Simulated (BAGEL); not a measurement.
**A workflow on singlet [SiNH4O2]+**

Wanted: a single-point energy (singlet [SiNH4O2]+, HF/def2-SV(P)), then the energy (doublet SiNH4O2, NEVPT2(3,2)/def2-SV(P)), then a single-point energy (doublet SiNH4O2, CASPT2(3,2)/def2-SV(P)) of H4NO2Si. 

Program for the calculation: BAGEL 1.2.2.

## 1. The system as given

[SiNH4O2]+ has 8 atoms, charge +1, and is taken as a singlet. As SMILES of the parent species, `N[Si](O)O`. The N1–H6 distance was set to 2.817 Å, away from the relaxed value. That shape belongs to the parent species and isn't relaxed for this state. At this shape the atoms don't form one bonded unit as the SMILES string has it.

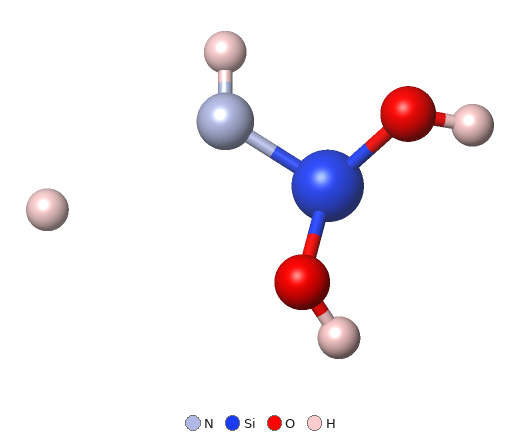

Viewed from a chosen angle; nitrogen light blue, silicon blue, oxygen red, hydrogen pink.

## 2. The energy at HF/def2-SV(P) (density fitting with svp-jkfit) (run 1)

calc.json

```json
{ "bagel" : [

{
  "title" : "molecule",
  "basis" : "def2-sv_p_.json",
  "df_basis" : "svp-jkfit",
  "angstrom" : true,
  "geometry" : [
    { "atom" : "N", "xyz" : [       1.276041,       0.906288,       0.163139 ] },
    { "atom" : "Si", "xyz" : [       1.870041,      -0.604312,      -0.342161 ] },
    { "atom" : "O", "xyz" : [       3.415641,      -0.649012,       0.236439 ] },
    { "atom" : "O", "xyz" : [       0.817541,      -1.695412,       0.311739 ] },
    { "atom" : "H", "xyz" : [       1.845241,       1.733288,       0.098939 ] },
    { "atom" : "H", "xyz" : [      -1.483600,       1.467400,       0.110500 ] },
    { "atom" : "H", "xyz" : [       4.024941,      -1.208712,      -0.247061 ] },
    { "atom" : "H", "xyz" : [       0.744641,      -2.531712,      -0.150361 ] }
  ]
},

{ "title" : "hf", "charge" : 1 },

{ "title" : "print", "file" : "orbitals.molden", "orbitals" : true }

]}
```

The basis set def2-SV(P) is read from a file made from the Basis Set Exchange's data (not shown).

The run is started by

```sh
BAGEL_NUM_THREADS=1 BAGEL calc.json > calc.out
```

The log of the run:

```text
* using 1 threads per process

  ===============================================================
  ===============================================================

  *** Geometry ***

  { "atom" : "N", "xyz" : [      2.411368,      1.712636,      0.308288 ] },
  { "atom" : "Si", "xyz" : [      3.533865,     -1.141984,     -0.646591 ] },
  { "atom" : "O", "xyz" : [      6.454626,     -1.226455,      0.446805 ] },
[... 4 lines of this table left out ...]
  { "atom" : "H", "xyz" : [      1.407168,     -4.784242,     -0.284141 ] },

  Number of auxiliary basis functions:      431

  Since a DF basis is specified, we compute 2- and 3-index integrals:
    o Being stored without compression. Storage requirement is 0.016 GB

  Number of basis functions:       68
  Number of electrons      :       41

    * METHOD: MOLECULE                             0.13

  *** RHF ***

  === Nuclear Repulsion ===
   172.2199926819

      * DIIS with orbital gradients will be used.

  === RHF iteration (def2-sv_p_.json) ===
      0       -494.18951794          0.03279036           0.04
      1       -493.78446654          0.04310853           0.03
      2       -494.57849089          0.01171085           0.03
[... 28 lines of this table left out ...]
     31       -494.64696953          0.00000001           0.03
    * SCF iteration converged.

    * Permanent dipole moment:
           (    1.705153,    -0.410326,     1.952602) a.u.

    * METHOD: HF                                   1.08

    * METHOD: PRINT                                0.01

  ===============================================================
```

Run time: 1.6 s. Hardware: 1 thread of Intel Xeon 6975P-C (Granite Rapids), shared host; peak memory 0.14 GiB.

## 3. Doublet neutral SiNH4O2: the energy at NEVPT2(3,2)/def2-SV(P) (density fitting with svp-jkfit) (run 2)

calc.json

```json
{ "bagel": [

{
  "title": "molecule",
  "basis": "def2-sv_p_.json",
  "df_basis": "svp-jkfit",
  "angstrom": "true",
  "geometry": [
    { "atom": "N", "xyz": [       1.276041,       0.906288,       0.163139 ] },
    { "atom": "Si", "xyz": [       1.870041,      -0.604312,      -0.342161 ] },
    { "atom": "O", "xyz": [       3.415641,      -0.649012,       0.236439 ] },
    { "atom": "O", "xyz": [       0.817541,      -1.695412,       0.311739 ] },
    { "atom": "H", "xyz": [       1.845241,       1.733288,       0.098939 ] },
    { "atom": "H", "xyz": [      -1.483600,       1.467400,       0.110500 ] },
    { "atom": "H", "xyz": [       4.024941,      -1.208712,      -0.247061 ] },
    { "atom": "H", "xyz": [       0.744641,      -2.531712,      -0.150361 ] }
  ]
},

{
  "title": "hf",
  "charge": 1
},

{
  "title": "casscf",
  "nstate": 1,
  "nact": 2,
  "nclosed": 19,
  "nspin": 1,
  "active": [20, 21],
  "maxiter": 200,
  "natocc": "true"
},

{
  "title": "nevpt2",
  "nstate": 1,
  "nact": 2,
  "nclosed": 19,
  "nspin": 1,
  "active": [20, 21],
  "maxiter": 200,
  "natocc": "true",
  "ncore": 8
},

{
  "title": "print",
  "file": "orbitals.molden",
  "orbitals": "true"
}

]}
```

The basis set def2-SV(P) is read from a file made from the Basis Set Exchange's data (not shown).

The run is started by

```sh
BAGEL_NUM_THREADS=1 BAGEL calc.json > calc.out
```

The log of the run:

```text
* using 1 threads per process

  ===============================================================
  ===============================================================

  *** Geometry ***

  { "atom" : "N", "xyz" : [      2.411368,      1.712636,      0.308288 ] },
  { "atom" : "Si", "xyz" : [      3.533865,     -1.141984,     -0.646591 ] },
  { "atom" : "O", "xyz" : [      6.454626,     -1.226455,      0.446805 ] },
[... 4 lines of this table left out ...]
  { "atom" : "H", "xyz" : [      1.407168,     -4.784242,     -0.284141 ] },

[... 23 lines left out ...]
    * SCF iteration converged.
[... 1 line left out ...]
    * Permanent dipole moment:
[... 2 lines left out ...]
    * METHOD: HF                                   1.15

  ---------------------------
      CASSCF calculation
  ---------------------------

    ==== Active orbitals : =====
         Orbital 20
         Orbital 21
    ============================

    * nstate   :      1
    * nclosed  :     19
    * nact     :      2
    * nvirt    :     47
  === CASSCF iteration (def2-sv_p_.json) ===

    * Using the second-order algorithm

      0  0      -494.98589495     1.79e-02      0.01

      1  0      -495.02702444     6.49e-03      0.26
[... 69 lines of this table left out ...]
     36  0      -495.00963434     5.91e-02      0.79

  ERROR: EXCEPTION RAISED:  max size reached in AugHess
```

Run time: 22 s. Hardware: 1 thread of Intel Xeon 6975P-C (Granite Rapids), shared host; peak memory 0.14 GiB.

The run stopped without converging.

## 4. Doublet neutral SiNH4O2: a single-point energy at CASPT2(3,2)/def2-SV(P) (density fitting with svp-jkfit) (run 3)

job.json

```json
{ "bagel": [

{
  "title": "molecule",
  "basis": "def2-sv_p_.json",
  "df_basis": "svp-jkfit",
  "angstrom": true,
  "geometry": [
    { "atom": "N", "xyz": [    1.276041,    0.906288,    0.163139 ] },
    { "atom": "Si", "xyz": [    1.870041,   -0.604312,   -0.342161 ] },
    { "atom": "O", "xyz": [    3.415641,   -0.649012,    0.236439 ] },
    { "atom": "O", "xyz": [    0.817541,   -1.695412,    0.311739 ] },
    { "atom": "H", "xyz": [    1.845241,    1.733288,    0.098939 ] },
    { "atom": "H", "xyz": [   -1.483600,    1.467400,    0.110500 ] },
    { "atom": "H", "xyz": [    4.024941,   -1.208712,   -0.247061 ] },
    { "atom": "H", "xyz": [    0.744641,   -2.531712,   -0.150361 ] }
  ]
},
{ "title": "hf", "charge": 1 },
{ "title": "casscf", "nstate": 1, "nact": 2, "nclosed": 19, "nspin": 1, "active": [20, 21], "maxiter": 200, "natocc": true },
{ "title": "print", "file": "orbitals.molden", "orbitals": true },
{ "title": "smith", "method": "caspt2", "ms": true, "xms": true, "sssr": true, "shift": 0.2, "shift_imag": true, "ncore": 8 }

]}
```

The basis set def2-SV(P) is read from a file made from the Basis Set Exchange's data (not shown).

The run is started by

```sh
BAGEL_NUM_THREADS=1 BAGEL job.json > job.out
```

The log of the run:

```text
* using 1 threads per process

  ===============================================================
  ===============================================================

  *** Geometry ***

  { "atom" : "N", "xyz" : [      2.411368,      1.712636,      0.308288 ] },
  { "atom" : "Si", "xyz" : [      3.533865,     -1.141984,     -0.646591 ] },
  { "atom" : "O", "xyz" : [      6.454626,     -1.226455,      0.446805 ] },
[... 4 lines of this table left out ...]
  { "atom" : "H", "xyz" : [      1.407168,     -4.784242,     -0.284141 ] },

[... 23 lines left out ...]
    * SCF iteration converged.
[... 1 line left out ...]
    * Permanent dipole moment:
[... 2 lines left out ...]
    * METHOD: HF                                   1.48

  ---------------------------
      CASSCF calculation
  ---------------------------

    ==== Active orbitals : =====
         Orbital 20
         Orbital 21
    ============================

    * nstate   :      1
    * nclosed  :     19
    * nact     :      2
    * nvirt    :     47
  === CASSCF iteration (def2-sv_p_.json) ===

    * Using the second-order algorithm

      0  0      -494.98589495     1.79e-02      0.01

      1  0      -495.02702444     6.49e-03      0.22
[... 69 lines of this table left out ...]
     36  0      -495.00963434     5.91e-02      0.78

  ERROR: EXCEPTION RAISED:  max size reached in AugHess
```

Run time: 25 s. Hardware: 1 thread of Intel Xeon 6975P-C (Granite Rapids), shared host; peak memory 0.14 GiB.

The iterations ended before the threshold was met.

## 5. Outcome

| quantity | value |
| --- | --- |
| run 1, HF/def2-SV(P): total energy | -494.64697 Eh |
| run 1, HF/def2-SV(P): HOMO energy | -14.80 eV |
| run 1, HF/def2-SV(P): LUMO energy | -8.37 eV |
| run 1, HF/def2-SV(P): HOMO–LUMO gap | 6.44 eV |
| doublet neutral SiNH4O2, run 2 | no result (not converged) |
| doublet neutral SiNH4O2, run 3 | no result (not converged) |

**Reading.** 2 of the 3 runs gave no usable result.
